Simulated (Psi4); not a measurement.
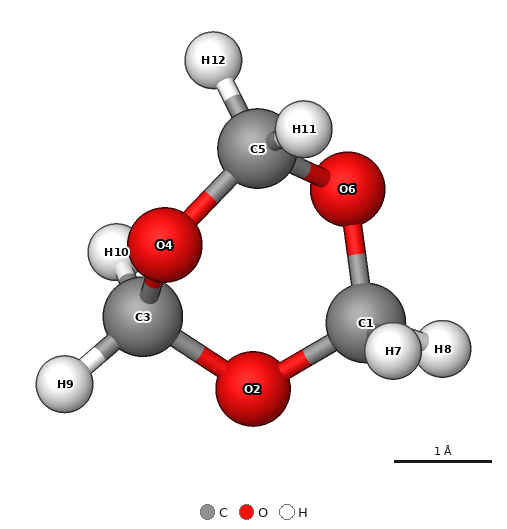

Figure 1. The structure (ball-and-stick view, seen at a tilt; atoms are numbered from 1 in the order of the input). Bond lengths as drawn: C–H 1.09 to 1.10 Å and C–O 1.40 to 1.41 Å.

# Energy and gradient calculation, with input and output: C3H6O3 (part 1 of 2)

C3H6O3, SMILES C1OCOCO1, computed with PBE0/def2-SVP, RKS (Psi4 1.11).

The geometry comes from this level: PBE0-D4/def2-TZVP.

### Input (job.py)
```python
import psi4

psi4.set_memory(1600000000)
psi4.set_num_threads(1)
psi4.core.set_output_file('psi4.out', False)

with open('c3h6o3.xyz') as f:
    atoms = ''.join(f.readlines()[2:])
mol = psi4.geometry('0 1\n' + atoms + 'symmetry c1\nno_reorient\nno_com')

psi4.set_options({
    'reference': 'rks',
    'puream': True,
    'e_convergence': 1e-09,
    'd_convergence': 1e-08,
    'scf_type': 'pk',
    'dft_radial_points': 99,
    'dft_spherical_points': 590,
})

result, w = psi4.gradient('pbe0/def2-SVP', return_wfn=True)
psi4.oeprop(w, 'WIBERG_LOWDIN_INDICES', 'MULLIKEN_CHARGES', 'LOWDIN_CHARGES', title='PBE0')
print('gradient / Eh bohr^-1')
print(result.np.round(6))
print(f'energy = {w.energy():.10f} Eh')
for k, v in sorted(psi4.core.scalar_variables().items()):
    print(f'{k:45s} {v:18.10f}')
```

### File c3h6o3.xyz
```
12
C3H6O3
C     -0.908600    -0.603100     0.776800
O      0.282700    -0.252400     1.436900
C      1.174400     0.367100     0.543000
O      1.015900    -0.147200    -0.747600
C     -0.237900     0.214400    -1.266900
O     -1.194600     0.309800    -0.243100
H     -0.823100    -1.619600     0.365200
H     -1.720800    -0.556600     1.501700
H      2.189000     0.139800     0.869000
H      1.009000     1.454600     0.542700
H     -0.501500    -0.561900    -1.995500
H     -0.207400     1.199600    -1.748200
```

Machine: 1 thread of AMD EPYC (Zen 3), 64 GiB of memory available, shared host.

Run as:
```bash
python job.py
```

### The program's output
```
gradient() will perform analytic gradient computation.

   => Loading Basis Set <=

    Name: DEF2-SVP
    Role: ORBITAL
    Keyword: BASIS

         ---------------------------------------------------------
                                   SCF
                              RKS Reference
                        1 Threads,   1525 MiB Core
         ---------------------------------------------------------

  ==> Geometry <==

    Molecular point group: c1
    Full point group: C1

    Geometry (in Angstrom), charge = 0, multiplicity = 1:

       Center              X                  Y                   Z               Mass
    ------------   -----------------  -----------------  -----------------  -----------------
         C           -0.908600000000    -0.603100000000     0.776800000000    12.000000000000
         O            0.282700000000    -0.252400000000     1.436900000000    15.994914619570
         C            1.174400000000     0.367100000000     0.543000000000    12.000000000000
         O            1.015900000000    -0.147200000000    -0.747600000000    15.994914619570
         C           -0.237900000000     0.214400000000    -1.266900000000    12.000000000000
         O           -1.194600000000     0.309800000000    -0.243100000000    15.994914619570
         H           -0.823100000000    -1.619600000000     0.365200000000     1.007825032230
         H           -1.720800000000    -0.556600000000     1.501700000000     1.007825032230
         H            2.189000000000     0.139800000000     0.869000000000     1.007825032230
         H            1.009000000000     1.454600000000     0.542700000000     1.007825032230
         H           -0.501500000000    -0.561900000000    -1.995500000000     1.007825032230
         H           -0.207400000000     1.199600000000    -1.748200000000     1.007825032230

  Running in c1 symmetry.

  Rotational constants: A =      0.18514  B =      0.16938  C =      0.10267 [cm^-1]
  Rotational constants: A =   5550.32133  B =   5077.84627  C =   3078.00652 [MHz]
  Nuclear repulsion =  272.881803250497001

  Charge       = 0
  Multiplicity = 1
  Electrons    = 48
  Nalpha       = 24
  Nbeta        = 24

  ==> Algorithm <==

  SCF Algorithm Type is PK.
  DIIS enabled.
  MOM disabled.
  Fractional occupation disabled.
  Guess Type is SAD.
  Energy threshold   = 1.00e-09
  Density threshold  = 1.00e-08
  Integral threshold = 1.00e-12

  ==> Primary Basis <==

  Basis Set: DEF2-SVP
    Blend: DEF2-SVP
    Number of shells: 54
    Number of basis functions: 114
    Number of Cartesian functions: 120
    Spherical Harmonics?: true
    Max angular momentum: 2

  ==> DFT Potential <==

   => LibXC <=

    Version 7.1.2

   => Composite Functional: PBE0 <=

    PBE0 Hyb-GGA Exchange-Correlation Functional

    Deriv               =              1
    GGA                 =           TRUE
    Meta                =          FALSE

    Exchange Hybrid     =           TRUE
    MP2 Hybrid          =          FALSE

   => Exchange Functionals <=

    0.7500   Perdew, Burke & Ernzerhof

   => Exact (HF) Exchange <=

    0.2500               HF

   => Correlation Functionals <=

    1.0000   Perdew, Burke & Ernzerhof

   => LibXC Density Thresholds  <==

    XC_HYB_GGA_XC_PBEH:  1.00E-15

   => Molecular Quadrature <=

    Radial Scheme          =       TREUTLER
    Pruning Scheme         =           NONE
    Nuclear Scheme         =       TREUTLER

    Blocking Scheme        =         OCTREE
    BS radius alpha        =              1
    Pruning alpha          =              1
    Radial Points          =             99
    Spherical Points       =            590
    Total Points           =         651747
    Total Blocks           =           4594
    Max Points             =            256
    Max Functions          =            113
    Weights Tolerance      =       1.00E-15

  ==> Integral Setup <==

  Using in-core PK algorithm.
   Calculation information:
      Number of atoms:                  12
      Number of AO shells:              54
      Number of primitives:            102
      Number of atomic orbitals:       120
      Number of basis functions:       114

      Integral cutoff                 1.00e-12
      Number of threads:                 1

  Performing in-core PK
  Using 42974580 doubles for integral storage.
  We computed 1069450 shell quartets total.
  Whereas there are 1103355 unique shell quartets.

  ==> DiskJK: Disk-Based J/K Matrices <==

    J tasked:                  Yes
    K tasked:                  Yes
    wK tasked:                  No
    Memory [MiB]:             1029
    Schwarz Cutoff:          1E-12

  Cached 6.3% of DFT collocation blocks in 0.110 [GiB].

  Minimum eigenvalue in the overlap matrix is 5.9169620246E-03.
  Reciprocal condition number of the overlap matrix is 9.7736375378E-04.
    Using symmetric orthogonalization.

  ==> Pre-Iterations <==

  SCF Guess: Superposition of Atomic Densities via on-the-fly atomic UHF (no occupation information).

   -------------------------
    Irrep   Nso     Nmo
   -------------------------
     A        114     114
   -------------------------
    Total     114     114
   -------------------------

  ==> Iterations <==

                        Total Energy        Delta E     RMS |[F,P]|

   @RKS iter SAD:  -342.67014882900520   -3.42670e+02   0.00000e+00
   @RKS iter   1:  -342.78312719667002   -1.12978e-01   5.05767e-03 DIIS/ADIIS
   @RKS iter   2:  -342.77891700264826    4.21019e-03   5.39734e-03 DIIS/ADIIS
   @RKS iter   3:  -342.92781968902449   -1.48903e-01   6.93893e-04 DIIS/ADIIS
   @RKS iter   4:  -342.93005273213589   -2.23304e-03   1.88789e-04 DIIS/ADIIS
   @RKS iter   5:  -342.93024375803020   -1.91026e-04   3.98066e-05 DIIS
   @RKS iter   6:  -342.93025091603749   -7.15801e-06   1.40358e-05 DIIS
   @RKS iter   7:  -342.93025182520557   -9.09168e-07   2.88755e-06 DIIS
   @RKS iter   8:  -342.93025186630672   -4.11011e-08   1.69949e-07 DIIS
   @RKS iter   9:  -342.93025186650135   -1.94632e-10   2.37784e-08 DIIS
   @RKS iter  10:  -342.93025186650419   -2.84217e-12   1.23975e-08 DIIS
   @RKS iter  11:  -342.93025186650539   -1.19371e-12   3.72225e-09 DIIS
  Energy and wave function converged.

  ==> Post-Iterations <==

   Electrons on quadrature grid:
      Ntotal   =   48.0000023399 ; deviation = 2.340e-06

    Orbital Energies [Eh]
    ---------------------

    Doubly Occupied:

       1A    -19.234632     2A    -19.234581     3A    -19.218754
       4A    -10.338347     5A    -10.332652     6A    -10.332627
       7A     -1.150867     8A     -1.048375     9A     -1.040995
      10A     -0.742795    11A     -0.739972    12A     -0.591963
      13A     -0.575706    14A     -0.563341    15A     -0.541187
      16A     -0.471930    17A     -0.470891    18A     -0.443051
      19A     -0.418120    20A     -0.387547    21A     -0.369726
      22A     -0.315907    23A     -0.291421    24A     -0.274093

    Virtual:

      25A      0.075189    26A      0.111860    27A      0.118196
      28A      0.119869    29A      0.130957    30A      0.133775
      31A      0.141288    32A      0.154227    33A      0.219632
      34A      0.237466    35A      0.242152    36A      0.262259
      37A      0.441396    38A      0.443981    39A      0.489000
      40A      0.514828    41A      0.516819    42A      0.524423
      43A      0.528918    44A      0.591540    45A      0.621168
      46A      0.630657    47A      0.631779    48A      0.647694
      49A      0.660126    50A      0.670374    51A      0.689406
      52A      0.699195    53A      0.774634    54A      0.821821
      55A      0.915349    56A      1.044793    57A      1.045135
      58A      1.066239    59A      1.146943    60A      1.215615
      61A      1.217785    62A      1.260358    63A      1.271503
      64A      1.277671    65A      1.419046    66A      1.422599
      67A      1.460437    68A      1.510182    69A      1.546307
      70A      1.606613    71A      1.660808    72A      1.701552
      73A      1.707183    74A      1.751550    75A      1.779650
      76A      1.791163    77A      1.792632    78A      1.829045
      79A      1.848334    80A      1.876166    81A      1.891511
      82A      1.904784    83A      1.906658    84A      1.920181
      85A      2.016772    86A      2.082064    87A      2.087166
      88A      2.110992    89A      2.158665    90A      2.167292
      91A      2.302660    92A      2.306522    93A      2.332600
      94A      2.698861    95A      2.709086    96A      2.712207
      97A      2.719433    98A      2.759955    99A      2.803169
     100A      2.885166   101A      2.906521   102A      2.960815
     103A      2.962286   104A      3.027239   105A      3.056567
     106A      3.069097   107A      3.093904   108A      3.129101
     109A      3.228353   110A      3.339436   111A      3.406103
     112A      3.490403   113A      3.494927   114A      3.548951

    Final Occupation by Irrep:
              A
    DOCC [    24 ]
    NA   [    24 ]
    NB   [    24 ]

  @RKS Final Energy:  -342.93025186650539

   => Energetics <=

    Nuclear Repulsion Energy =            272.8818032504970006
    One-Electron Energy =               -1009.5661218005154751
    Two-Electron Energy =                 427.1171895412048229
    DFT Exchange-Correlation Energy =     -33.3631228576917209
    Empirical Dispersion Energy =           0.0000000000000000
    VV10 Nonlocal Energy =                  0.0000000000000000
    Total Energy =                       -342.9302518665053867

Computation Completed

Properties will be evaluated at   0.000000,   0.000000,   0.000000 [a0]

Properties computed using the SCF density matrix

 Multipole Moments:

 ------------------------------------------------------------------------------------
     Multipole            Electronic (a.u.)      Nuclear  (a.u.)        Total (a.u.)
 ------------------------------------------------------------------------------------

 L = 1.  Multiply by 2.5417464519 to convert [e a0] to [Debye]
 Dipole X            :         -1.8429574            1.7850353           -0.0579221
 Dipole Y            :          1.5488089           -1.4968521            0.0519568
 Dipole Z            :         -6.7661842            6.4664538           -0.2997304
 Magnitude           :                                                    0.3096656

 ------------------------------------------------------------------------------------

	total time  =         41 seconds =       0.68 minutes

         ------------------------------------------------------------
                                   SCF GRAD
         ------------------------------------------------------------

  ==> Geometry <==

    Molecular point group: c1
    Full point group: C1

    Geometry (in Angstrom), charge = 0, multiplicity = 1:
```

Run time: the Psi4 run behind this (12 atoms in its input) took 54 s on one thread of AMD EPYC 7R43 (Zen 3). The machine was shared with other jobs.
